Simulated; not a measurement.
# Adsorbates on Ta(110) at a quarter monolayer

Which adsorbates raise and which lower the work function of Ta(110), and does electronegativity tell?

How it was computed: unnamed code, plane waves with PAW datasets (the program's set soft_2), PBE; unreconstructed slabs of 4 layers at the tabulated experimental lattice constant with the lower two held, one adsorbate in a 2×2 cell relaxed from the site named, 6×6 k-points (12×12 for the clean 1×1 cell), 18 Å of vacuum, dipole correction. The dipole per adsorbate is the change of the cell's dipole; electronegativities are Pauling's.

Results:

```tsv
system	starting site	electronegativity, adsorbate less metal	clean (eV)	covered (eV)	change (eV)	dipole per adsorbate (D)
K/Ta(110)	hollow	−0.68	4.77	1.46	−3.30	+2.69
Ba/Ta(110)	hollow	−0.61	4.77	1.93	−2.83	+2.29
Ca/Ta(110)	hollow	−0.50	4.77	1.98	−2.78	+2.25
Na/Ta(110)	hollow	−0.57	4.77	1.99	−2.77	+2.25
La/Ta(110)	hollow	−0.40	4.77	2.38	−2.39	+1.93
Li/Ta(110)	hollow	−0.52	4.77	2.56	−2.21	+1.80
I/Ta(110)	hollow	+1.16	4.77	3.85	−0.92	+0.74
Br/Ta(110)	hollow	+1.46	4.77	4.13	−0.64	+0.52
O/Ta(110)	hollow	+1.94	4.77	4.46	−0.30	+0.22
F/Ta(110)	hollow	+2.48	4.77	4.51	−0.26	+0.20
H/Ta(110)	hollow	+0.70	4.77	4.64	−0.12	+0.09
N/Ta(110)	hollow	+1.54	4.77	4.75	−0.02	−0.01
Se/Ta(110)	hollow	+1.05	4.77	4.84	+0.07	−0.07
Si/Ta(110)	hollow	+0.40	4.77	4.89	+0.12	−0.13
S/Ta(110)	hollow	+1.08	4.77	4.92	+0.15	−0.14
P/Ta(110)	hollow	+0.69	4.77	5.14	+0.37	−0.33
```

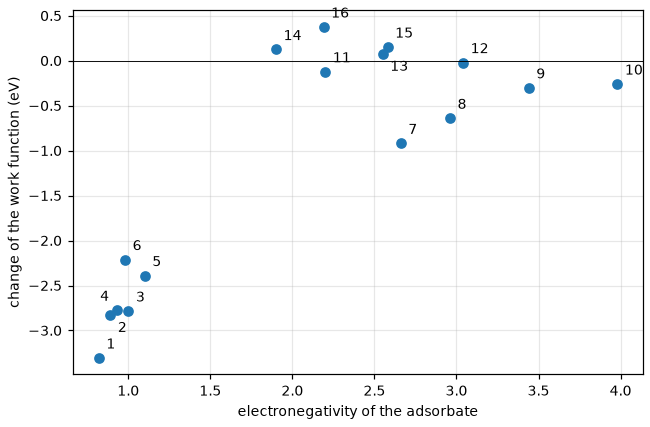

Change of the work function at 0.25 ML.

**Reading.** The change runs from −3.30 eV (K/Ta(110)) to +0.37 eV (P/Ta(110)); falls of over 0.15 eV: 10, rises: 2, in between: 4. Over all rows it follows the electronegativity of the adsorbate loosely (correlation 0.81); among the 10 adsorbates with an electronegativity over 1.8 alone the correlation is −0.40. Of the 10 adsorbates whose electronegativity passes the metal's by 0.25 or more, 2 raise it by over 0.15 eV. A positive dipole has its positive end outwards. Worked for K/Ta(110): +2.69 D is +0.560 e·Å, one in 31.0 Å², and the Helmholtz step −180.95 V·Å × p/A is −3.27 eV against a change of −3.30 eV; what is left is a shift on the thin slab's other side.

**Limits.** One starting site was run; real layers may sit elsewhere, sink into the surface or rebuild it. Changes under about 0.15 eV are within the error of slabs this thin. The runs are without spin. The table is a selection: not every member that was run is listed.

Measured cost of this study's runs, whether or not they are used above (PBE, cutoff 420 eV), on shared hosts:

| run | formula | atoms | k-mesh | hardware | runs | wall time |
| --- | --- | --- | --- | --- | --- | --- |
| relaxation of atoms | various | 4 to 37 | 4×4×1 to 12×12×1 | 4 threads of Arm Neoverse V1 | 16 | 19 s to 38 min each |
| relaxation of atoms and DOS | various | 17 to 18 | 6×6×1 | 4 threads of Arm Neoverse V1 | 10 | 5.1 to 14 min each |
| relaxation of atoms | Ta; Ta4H | 4 to 5 | 12×12×1 | 4 threads of Intel Xeon 6975P-C (Granite Rapids) | 3 | 8.7 to 17 s each |
| relaxation of atoms and DOS | CaTa16; Ta16H | 17 | 6×6×1 | 4 threads of Intel Xeon 6975P-C (Granite Rapids) | 2 | 73 s to 3.4 min each |
| relaxation of atoms | Ta | 4 | 12×12×1 | 4 threads of AMD EPYC 9R45 (Zen 5) | 1 | 6.4 s |
| relaxation of atoms and DOS | NaTa16 | 17 | 6×6×1 | 4 threads of AMD EPYC 9R45 (Zen 5) | 1 | 2.2 min |
| relaxation of atoms | Ta; LiTa4; Ta4Br | 4 to 5 | 12×12×1 | 4 threads of Arm Neoverse N1 | 4 | 32 to 71 s each |
| relaxation of atoms and DOS | LiTa16; Ta16Br | 17 | 6×6×1 | 4 threads of Arm Neoverse N1 | 2 | 9.7 to 13 min each |
| relaxation of atoms | Ta; Ta4O | 4 to 5 | 12×12×1 | 4 threads of AMD EPYC 7R43 (Zen 3) | 2 | 20 to 69 s each |
| relaxation of atoms and DOS | Ta16O | 17 | 6×6×1 | 4 threads of AMD EPYC 7R43 (Zen 3) | 1 | 6.2 min |
| relaxation of atoms | Ta; Ta4N | 4 to 5 | 12×12×1 | 4 threads of Intel Xeon Platinum 8581C at 2.10GHz (Emerald Rapids) | 2 | 11 to 30 s each |
| relaxation of atoms and DOS | Ta16N | 17 | 6×6×1 | 4 threads of Intel Xeon Platinum 8581C at 2.10GHz (Emerald Rapids) | 1 | 3 min |
| relaxation of atoms | Ta; Ta4Se | 4 to 5 | 12×12×1 | 4 threads of Intel Xeon Platinum 8488C (Sapphire Rapids) | 2 | 15 to 42 s each |
| relaxation of atoms and DOS | Ta16Se | 17 | 6×6×1 | 4 threads of Intel Xeon Platinum 8488C (Sapphire Rapids) | 1 | 4.3 min |

[Logs are printed without paths, hosts, clocks, repeated set-up lines and the standing remarks that a program may print on its own settings, such as how far it seeks lower states.]
